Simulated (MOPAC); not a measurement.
# CH4ClGa (SMILES [CH3][GaH][Cl]) at PM6-D3H4

What is the vertical ionisation energy of CH4ClGa at PM6-D3H4? 

The calculation is run with MOPAC 23.2.5.

6 further runs of the same task are left out: 6 set aside as unsound or not needed.

## Step 1: Starting point

CH4ClGa: 7 atoms, total charge 0, spin state singlet. SMILES: `[CH3][GaH][Cl]`. The shape was relaxed beforehand at PM6-D3H4.

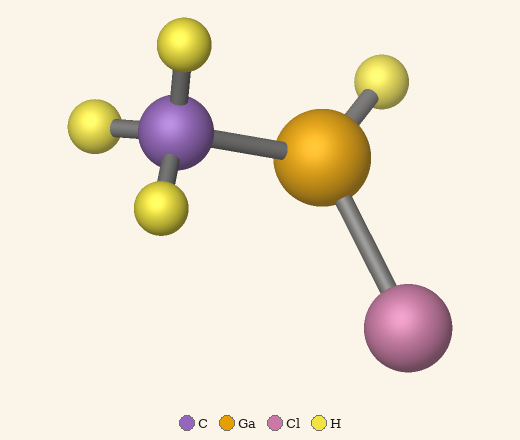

The structure, seen from a chosen angle (carbon purple, gallium amber, chlorine pink, hydrogen yellow).

## Step 2: The harmonic vibrations at PM6-D3H4

calc.mop

```
THERMO(298,398,100) FORCE PM6-D3H4 THREADS=1 AUX(PRECISION=6)
PM6-D3H4 frequencies

C     -0.715555 +1     0.560978 +1    -0.160668 +1
Ga     0.884424 +1    -0.533766 +1     0.021003 +1
Cl     0.810615 +1    -1.758471 +1     1.780647 +1
H     -0.424871 +1     1.640169 +1    -0.222817 +1
H     -1.410418 +1     0.424074 +1     0.703698 +1
H     -1.252567 +1     0.277814 +1    -1.101674 +1
H      2.096015 +1    -0.660541 +1    -0.820611 +1
```

Command:

```console
$ mopac calc.mop
```

calc.out:

```text
MOPAC v23.2.5
PM6-D3H4 CALCULATION RESULTS
[...]
           Empirical Formula: C H4 Ga Cl  =     7 atoms
      MOLECULAR POINT GROUP   :   Cs
[...]
 DIPOLE           X         Y         Z       TOTAL
 POINT-CHG.    -1.209    -2.813     0.009     3.062
 HYBRID        -0.021     0.566     0.001     0.567
 SUM           -1.230    -2.247     0.011     2.561
          GRADIENT NORM =   0.05238
[...]
         ENERGY IS NOT MEANINGFULL. ZERO POINT ENERGY PRINTED
[...]
 FREQUENCY          -319.48         C 1 -- H 6         +33.6% (-99.9%)      0.0%
[...]
 FREQUENCY            88.61         C 1 -- Ga2         +29.5% (624.2%)      4.0%
[...]
 FREQUENCY          2396.81         Ga2 -- H 7         +99.9% (100.0%)    100.0%
[...]
 FREQUENCY          2645.41         C 1 -- H 5         +65.4% ( 84.0%)     99.2%
[...]
 FREQUENCY          2649.13         C 1 -- H 6         +49.4% ( 72.8%)     99.0%
[...]
 FREQUENCY          2825.04         C 1 -- H 4         +33.4% ( 54.3%)     97.9%
[...]
   TEMP. (K)   PARTITION FUNCTION   H.O.F.    ENTHALPY  HEAT CAPACITY ENTROPY
                                   KCAL/MOL   CAL/MOLE    CAL/K/MOL  CAL/K/MOL
 298.00  VIB.     0.5309D+01                  1333.1233     9.8406     7.7912
         ROT.     0.8178D+05                   888.2803     2.9808    25.4597
         INT.     0.4342D+06                  2221.4036    12.8214    33.2509
         TRA.     0.1290D+28                  1480.4672     4.9680    40.2897
         TOT.                      -32.071    3701.8708    17.7894    73.5406
 298.00  VIB.     0.5309D+01                  1333.1233     9.8406     7.7912
         ROT.     0.8178D+05                   888.2803     2.9808    25.4597
[...]
           FORCE CONSTANT IN CARTESIAN COORDINATES (Millidynes/A)
    ATOM   CHEMICAL       X               Y               Z
   NUMBER   SYMBOL  FORCE CONSTANT  FORCE CONSTANT  FORCE CONSTANT
      1       C        5.154715        5.696815        5.500939
      2      Ga        5.348695        4.528025        0.954422
      3      Cl        0.509899        2.567281        0.036946
      4       H        0.920605        1.341409        2.880837
      5       H        1.099877        3.625504        0.629352
      6       H        0.920541        1.340938        2.881370
      7       H        1.616824        1.977892        0.122771
[...]
 * JOB ENDED NORMALLY *
[...]
```

It took 0.08 s on 1 thread of Intel Xeon 6975P-C (Granite Rapids), shared host.

## Step 3: The doublet cation: a single-point energy at PM6-D3H4

run.mop

```
PM6-D3H4 1SCF DOUBLET CHARGE=1 DISP AUX(PRECISION=6) T=10M THREADS=1
PM6-D3H4 energy

C -0.715555 1 0.560978 1 -0.160668 1
Ga 0.884424 1 -0.533766 1 0.021003 1
Cl 0.810615 1 -1.758471 1 1.780647 1
H -0.424871 1 1.640169 1 -0.222817 1
H -1.410418 1 0.424074 1 0.703698 1
H -1.252567 1 0.277814 1 -1.101674 1
H 2.096015 1 -0.660541 1 -0.820611 1
```

Command:

```console
$ mopac run.mop
```

run.out:

```text
MOPAC v23.2.5
PM6-D3H4 CALCULATION RESULTS
[...]
           Empirical Formula: C H4 Ga Cl  =     7 atoms
      MOLECULAR POINT GROUP   :   Cs
[...]
     SCF FIELD WAS ACHIEVED
[...]
                              SUM =        209.25918 KCAL/MOL = FINAL HEAT OF FORMATION
          TOTAL ENERGY            =       -481.93657 EV
          ELECTRONIC ENERGY       =      -1152.89710 EV
          CORE-CORE REPULSION     =        670.96053 EV
          COSMO AREA              =        109.09 SQUARE ANGSTROMS
          COSMO VOLUME            =         94.00 CUBIC ANGSTROMS
          IONIZATION POTENTIAL    =         17.134144 EV
          ALPHA SOMO LUMO (EV)    =        -17.134 -6.073
          BETA  SOMO LUMO (EV)    =        -17.202-10.227
          NO. OF ALPHA ELECTRONS  =          9
          NO. OF BETA  ELECTRONS  =          8
          MOLECULAR WEIGHT        =        121.2306         POINT GROUP:  Cs
[...]
                             CARTESIAN COORDINATES
   1    C       -0.715555000     0.560978000    -0.160668000
   2   Ga        0.884424000    -0.533766000     0.021003000
   3   Cl        0.810615000    -1.758471000     1.780647000
   4    H       -0.424871000     1.640169000    -0.222817000
   5    H       -1.410418000     0.424074000     0.703698000
   6    H       -1.252567000     0.277814000    -1.101674000
   7    H        2.096015000    -0.660541000    -0.820611000
           Empirical Formula: C H4 Ga Cl  =     7 atoms
      MOLECULAR POINT GROUP   :   Cs
[...]
              NET ATOMIC CHARGES AND DIPOLE CONTRIBUTIONS
  ATOM NO.   TYPE          CHARGE      No. of ELECS.   s-Pop       p-Pop       d-Pop
    1          C          -0.441591        4.4416     1.10308     3.33851
    2         Ga           0.069834        2.9302     1.34317     1.58699
    3         Cl           0.502198        6.4978     1.99261     4.50221     0.00299
    4          H           0.222940        0.7771     0.77706
    5          H           0.194143        0.8059     0.80586
    6          H           0.222540        0.7775     0.77746
    7          H           0.229936        0.7701     0.77006
 DIPOLE           X         Y         Z       TOTAL
 POINT-CHG.    -0.227    -0.281     0.552     0.659
 HYBRID        -0.037    -0.383     0.561     0.681
 SUM           -0.263    -0.664     1.113     1.322
[...]
                    (S**2)  =    0.755114
[...]
 * JOB ENDED NORMALLY *
[...]
```

Run time: 0.04 s. Hardware: 1 thread of Intel Xeon 6975P-C (Granite Rapids), shared host.

## Step 4: Summary of results

At PM6-D3H4:

```
                                          quantity                  value
                run 2, PM6-D3H4: heat of formation         -32.1 kcal/mol
       run 2, PM6-D3H4: lowest harmonic wavenumber  319i cm⁻¹ (imaginary)
      run 2, PM6-D3H4: highest harmonic wavenumber              2825 cm⁻¹
                      doublet cation: total energy           -17.71084 Eh
        doublet cation: HOMO energy (over α and β)              -17.13 eV
                 doublet cation: dispersion energy           -1.78 kJ/mol
                 doublet cation: heat of formation         209.3 kcal/mol
                              doublet cation: ⟨S²⟩                  0.755
vertical ionisation energy (to the doublet cation)              10.465 eV
```

In words: The vertical ionisation energy comes to 10.47 eV (241 kcal/mol). 1 mode is imaginary (lowest 319i cm⁻¹): a first-order saddle point.
